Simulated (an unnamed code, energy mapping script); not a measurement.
## LaGdBr2O2 monolayer: exchange couplings from total energies

Wanted: the magnetic order of LaGdBr2O2 monolayer, its couplings and an estimate of its ordering temperature, by LDA+U (1.5 eV).

Program: the unnamed code. Level of theory: LDA with U = 1.5 eV on Gd f, ortho-atomic projectors; plane waves, U on orthogonalised atomic orbitals unless named otherwise, collinear spin, no spin–orbit coupling. Results are calculated unless marked as measured.

## 1. The structure

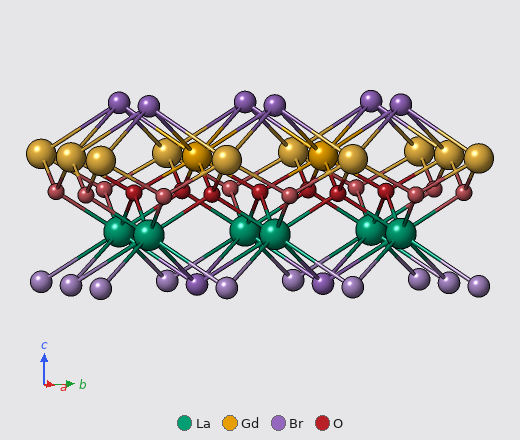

Start, viewed from the side, with the c axis up; lanthanum teal, gadolinium orange, bromine purple, oxygen red. 1×2×1 cells are drawn. Some periodic images of atoms are drawn too.

The cell holds 6 atoms: 1 La, 1 Gd, 2 Br and 2 O. Cell: a = 4.035 Å, b = 4.035 Å, c = 20.621 Å, α = 90.0°, β = 90.0°, γ = 90.0°. It derives from LaGdBr2O2. one layer cut from the bulk crystal, unrelaxed, 15 A of vacuum. Vacuum lies along c.

The cell comes from a database of computed structures, and need not be the one that the compound takes in experiment.

The U corrects the self-interaction that lets semilocal functionals spread d and f electrons too far. Its value here is typed, not computed.

## 2. Which atoms carry moments

One run in the crystal's own cell, under LDA with U = 4.8 eV on Gd f, ortho-atomic projectors, shows which elements keep a moment. Transition or f elements with 0.3 μB or more enter the spin model; moments induced on other atoms do not.

Input file input.yaml:

```yaml
crystal:
  lattice:
    - [4.034636, 0.0, 0.0]
    - [0.0, 4.034636, 0.0]
    - [0.0, 0.0, 20.620559]
  atoms:
    - { symbol: La, position: [0.0, 0.0, 0.44147] }
    - { symbol: Gd, position: [0.5, 0.5, 0.557087], spin: 7.0 }
    - { symbol: Br, position: [0.5, 0.5, 0.363715] }
    - { symbol: O, position: [0.5, 0.0, 0.502741] }
    - { symbol: O, position: [0.0, 0.5, 0.502741] }
    - { symbol: Br, position: [0.0, 0.0, 0.636285] }
magnetization:
  spin_polarized: true
kpoints:
  mp_grid: { grid: [6, 6, 1] }
hamiltonian:
  xc: lda
  hubbard:
    sites: [{ species: Gd, l: f, u_eff: 4.8 }]
    projectors: ortho-atomic
scf:
  occupations: { method: fermi_dirac, width: 0.05 }
output:
  eigenvalues: true
```

The run is started by

```
dft run input.yaml --threads 4 --pin off --max-ram 8192MiB --backend cpu --events-out ev --progress --plain --runs-dir out
```

Numbers of over 12 decimals in the logs are rounded to 6 here.

Log:

```text
Engine: dft, aarch64-unknown-linux-gnu
Pseudopotentials: kind: paw
Pseudopotential: La, paw, valence charge 11, recommended cutoff 420 eV (normal), La.paw
Pseudopotential: Gd, paw, valence charge 18, recommended cutoff 420 eV (normal), Gd.paw
Pseudopotential: Br, paw, valence charge 7, recommended cutoff 420 eV (normal), Br.paw
Pseudopotential: O, paw, valence charge 6, recommended cutoff 420 eV (normal), O.paw
Functional definition: SPW92
  exchange = slater_x
  correlation = pw_c
Crystal: 6 atoms, lattice volume = 335.667 Å³
Basis set: ecut = 420 eV, 6573 PW (Γ)
Bands: 38, of which v1, the nominal top of the filled ones, is band 28 counted from 1 (27 counted from 0)
Symmetry: 8 space group operations
Space group: P4mm (ITA 99), of the structure as read, at distance tolerance 6.9e-5 Å
Magnetic group: BNS 99.163 (UNI 823), of the structure as read, at distance tolerance 6.9e-5 Å
k-points: 10 of 36
Non-local potential: La, projectors of the file, l = 0: 3, l = 1: 2, l = 2: 2, l = 3: 3
Non-local potential: Gd, projectors of the file, l = 0: 3, l = 1: 2, l = 2: 2, l = 3: 3
Non-local potential: Br, projectors of the file, l = 0: 2, l = 1: 2, l = 2: 2
Non-local potential: O, projectors of the file, l = 0: 2, l = 1: 2, l = 2: 1
PAW form: soft (Blöchl's): semilocal exchange-correlation on the pseudo side does not see the compensation charge
PAW frozen core: La, regenerated for the run's functional, and the local potential with it (the file was generated under x = pbe(κ = 0.804, μ = 0.219515), c = pbe(β = 0.066725))
PAW frozen core: Gd, regenerated for the run's functional, and the local potential with it (the file was generated under x = pbe(κ = 0.804, μ = 0.219515), c = pbe(β = 0.066725))
PAW frozen core: Br, regenerated for the run's functional, and the local potential with it (the file was generated under x = pbe(κ = 0.804, μ = 0.219515), c = pbe(β = 0.066725))
PAW frozen core: O, regenerated for the run's functional, and the local potential with it (the file was generated under x = pbe(κ = 0.804, μ = 0.219515), c = pbe(β = 0.066725))
PAW one-centre angular grid: La, 590 points (default); XC on 64 Gauss nodes
PAW one-centre angular grid: Gd, 590 points (default); XC on 64 Gauss nodes
PAW one-centre angular grid: Br, 110 points (default); XC on 64 Gauss nodes
PAW one-centre angular grid: O, 110 points (default); XC on 64 Gauss nodes
Initial density: superposition of atomic densities (neutral atoms: chi_scale 0, normalization atom)
Starting moments: Σ|m| = 7 μB on 1 of 6 sites
Initial wavefunctions: pseudopotential atomic-orbital guess
Functional: x = slater, c = lda
[...]
SCF iter   8: F=—  HF=-21713.476548 eV  |F-HF|=—  |Δ(HF+E_count)|=   1.38e-6  Δρ=9.52e-6 (↑8.52e-6 ↓9.52e-6)  dr2=6.78e-7  dr2_m=8.78e-8  M=7.000 μB ∫|m|=7.108 μB  β_m=0.67  ethr=1.94e-8  ⟨swp⟩=2.5  Hψ=1314  notcnv=0  defer=45
SCF iter   9: F=—  HF=-21713.476548 eV  |F-HF|=—  |Δ(HF+E_count)|=   3.30e-7  Δρ=3.62e-6 (↑3.62e-6 ↓2.96e-6)  dr2=9.26e-8  dr2_m=1.66e-8  M=7.000 μB ∫|m|=7.108 μB  β_m=0.75  ethr=1.23e-9  ⟨swp⟩=2.0  Hψ=1241  notcnv=0  defer=45
iter 10 did not close the SCF: its close was put off for the exchange–correlation potential of the local minority spin (scf_convergence_deferred on its scf_iter line)
SCF iter  10: F=-21713.476548 eV  HF=-21713.476548 eV  |F-HF|=3.70e-9  |Δ(HF+E_count)|=   3.61e-8  Δρ=8.23e-7 (↑6.61e-7 ↓8.23e-7)  dr2=5.57e-9  dr2_m=1.02e-9  M=7.000 μB ∫|m|=7.108 μB  β_m=0.77  ethr=1.68e-10  ⟨swp⟩=13.3  Hψ=4125  notcnv=0
SCF iter  11: F=-21713.476548 eV  HF=-21713.476548 eV  |F-HF|=2.04e-10  |Δ(HF+E_count)|=  2.84e-10  Δρ=2.82e-7 (↑2.82e-7 ↓1.89e-7)  dr2=2.65e-10  dr2_m=1.21e-10  M=7.000 μB ∫|m|=7.108 μB  ethr=1.01e-11  ⟨swp⟩=1.0  Hψ=2190  notcnv=0
SCF 1 converged in 11 iterations: F = -21713.476548 eV  dr2 = 2.65e-10
[...]
SCF converged after 11 iterations
Magnetization: 7.0000 μB (31.0000 up, 24.0000 down)
Absolute magnetization: 7.1079 μB (∫|ρ↑−ρ↓|, with the PAW one-centre terms)
Spin contamination: 0.0077 ħ² per cell (⟨S²⟩ above its minimum at these occupations)
Per-site moments (μB) at R_I (Å): [(0.000186027, 0.981876), (6.852336, 0.951921), (0.000179253, 1.349946), (-0.015374, 0.951921), (-0.015374, 0.951921), (-0.014365, 1.356001)]
Free energy (F): -21713.476548 eV
Harris-Foulkes:  -21713.476548 eV  (|F-HF|=2.04e-10)
Internal energy: -21713.476548 eV  (E = F + TS)
E sigma→0 (E₀):  -21713.476548 eV
Fermi energy:    0.122388 eV
--- Per-component energies (eV) ---
  E_band       = -625.750821
  E_kinetic    = 1210.198474
  E_local      = -33070.226141  (includes V_loc(G=0)·N_el)
  E_nonlocal   = 636.835207
  E_hartree    = 15842.608643
  E_xc         = -1038.509455
  E_vxc        = -797.823303  (∫ρ·V_xc dr)
  E_hubbard    = 0.180976  (on-site DFT+U / exact-exchange correction)
  E_vhub       = -16.579801  (the Hubbard potential's part of the band-sum identity)
  E_paw        = -16105.000619  (= ΣΔE_a)
  E_vpaw       = -273.378817  (= ΣTr[D̂ρ^β])
  E_aug_tail   = 0.004952  (compensation charges beyond the density's cutoff)
  E_ewald      = 10808.222800
  E_core_change = 2.208615  (= ΣΔE_core)
  E_smearing   = -0.000000  (= −TS)
  E_closure    = 0.000000  (closes the sum)
  Σ components = -21713.476548   (vs F -21713.476548, Δ=0.00e0)
--- Band table (eV; the first three rows and the last of 20) ---
  k-point 0 ↑: bands = [... 24 lower, -3.0542, -3.0542, -2.3262, -2.3262, -1.9726, -1.8572, -1.8572, 1.9984, ... 6 higher]
  k-point 1 ↑: bands = [... 24 lower, -3.2036, -2.9916, -2.6603, -2.4208, -2.1799, -1.9225, -1.8963, 2.2371, ... 6 higher]
  k-point 2 ↑: bands = [... 24 lower, -3.5285, -3.2688, -2.8762, -2.5907, -2.1912, -2.0195, -1.9485, 2.5051, ... 6 higher]
  k-point 9 ↓: bands = [... 24 lower, 2.7099, 2.7099, 2.7252, 2.8159, 2.8159, 2.8584, 2.8935, 2.9258, ... 6 higher]
Occupation matrices written to <dir>
```

The job ended after 11 s (4 threads of Arm Neoverse V1, shared host; peak memory 0.78 GiB).

In the SCF lines HF is the Harris–Foulkes energy and dr2 the Hartree energy of the density residual, in eV; the loop may stop once dr2 is under the threshold and the program's other checks hold. Hψ counts applications of the Hamiltonian.

Spin moment in the sphere by atom:

```csv
atom,spin moment in the sphere (μB)
La1,0.00
Gd2,6.85
Br3,0.00
O4,-0.02
O5,-0.02
Br6,-0.01
```

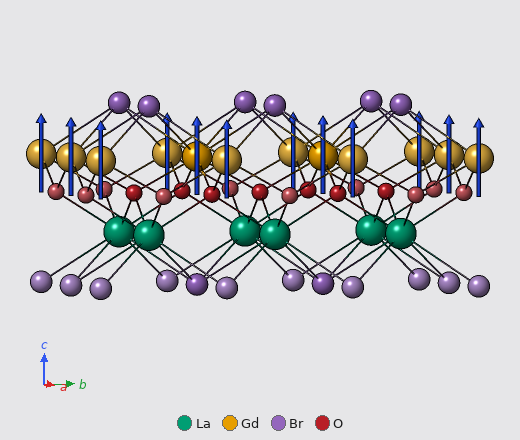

Spin moment in the sphere as arrows, the longest 6.85 μB. Up and down stand for the sign. Arrows give size and sign along the axis of quantisation, drawn up and down the page. 1×2×1 cells are drawn. Some periodic images of atoms are drawn too.

The run ends ferromagnetic; Gd carries the moments.

## 3. One set of occupation matrices for all orders

A corrected shell can settle in several orbital fillings. One parallel run, with an occupation width a fifth wider than the orders use, therefore is to supply the occupation matrices. All orders start from them.

input.yaml, the sections that differ from step 2:

```yaml
kpoints:
  mp_grid: { grid: [7, 7, 1] }
hamiltonian:
  xc: lda
  hubbard:
    sites: [{ species: Gd, l: f, u_eff: 1.5 }]
    projectors: ortho-atomic
scf:
  occupations: { method: fermi_dirac, width: 0.06 }
# crystal, magnetization, output: as in step 2
```

Log:

```text
[...]
Crystal: 6 atoms, lattice volume = 335.667 Å³
Basis set: ecut = 420 eV, 6573 PW (Γ)
Bands: 38, of which v1, the nominal top of the filled ones, is band 28 counted from 1 (27 counted from 0)
Symmetry: 8 space group operations
[...]
k-points: 10 of 49
[...]
Starting moments: Σ|m| = 7 μB on 1 of 6 sites
[...]
SCF iter   1: F=—  HF=-21718.865017 eV  |F-HF|=—  |Δ(HF+E_count)|=         —  Δρ=3.74e-2 (↑3.30e-2 ↓3.74e-2)  dr2=2.32e1  dr2_m=3.18e-1  M=7.000 μB ∫|m|=7.036 μB  β_m=0.30  ethr=3.10e-3  ⟨swp⟩=7.8  Hψ=3468  notcnv=0
[...]
SCF iter  11: F=-21713.635657 eV  HF=-21713.635657 eV  |F-HF|=2.35e-9  |Δ(HF+E_count)|=   4.23e-9  Δρ=4.59e-7 (↑4.12e-7 ↓4.59e-7)  dr2=2.99e-9  dr2_m=3.25e-10  M=7.000 μB ∫|m|=7.041 μB  ethr=2.90e-11  ⟨swp⟩=14.0  Hψ=4093  notcnv=0
SCF 1 converged in 11 iterations: F = -21713.635657 eV  dr2 = 2.99e-9
[...]
SCF converged after 11 iterations
Magnetization: 7.0000 μB (31.0000 up, 24.0000 down)
Absolute magnetization: 7.0419 μB (∫|ρ↑−ρ↓|, with the PAW one-centre terms)
[...]
Per-site moments (μB) at R_I (Å): [(0.00103662, 0.981876), (6.815681, 0.951921), (0.00106348, 1.349946), (-0.000433621, 0.951921), (-0.000433621, 0.951921), (-0.0056923, 1.356001)]
Free energy (F): -21713.635657 eV
[...]
Internal energy: -21713.635657 eV  (E = F + TS)
E sigma→0 (E₀):  -21713.635657 eV
Fermi energy:    -0.266091 eV
[...]
--- Band table (eV; the first three rows and the last of 20) ---
  k-point 0 ↑: bands = [... 24 lower, -3.0382, -3.0382, -2.3156, -2.3156, -1.9685, -1.8574, -1.8574, 1.9837, ... 6 higher]
  k-point 1 ↑: bands = [... 24 lower, -3.1458, -2.9524, -2.5792, -2.3927, -2.1362, -1.9195, -1.8837, 2.1696, ... 6 higher]
  k-point 2 ↑: bands = [... 24 lower, -3.4060, -3.3052, -2.8623, -2.5544, -2.1785, -1.9659, -1.9207, 2.4364, ... 6 higher]
  k-point 9 ↓: bands = [... 24 lower, 1.4236, 1.4740, 1.4836, 1.5514, 1.5622, 1.5730, 1.6848, 2.8180, ... 6 higher]
Occupation matrices written to <dir>
```

It took 11 s on 4 threads; peak memory 0.77 GiB.

Read from the output:

- final state: ferromagnetic
- electrons in the corrected shells: 7.106 e
- largest moment: 6.816 μB

(Part 1 of 3 ends here.)

[Logs and program files are shortened in this print: banners, set-up blocks, solver, clock and traceback lines can be left out without a mark of their own.]

[Logs are printed without paths, hosts, clocks, repeated set-up lines and the standing remarks that a program may print on its own settings, such as how far it seeks lower states.]

[Hosts, paths, dates, database ids (printed as entryN), source tags and the programs' standing remarks are cut or masked in the printed files.]

[Where a cell is said to come from a database of computed structures, the database is the Materials Project.]
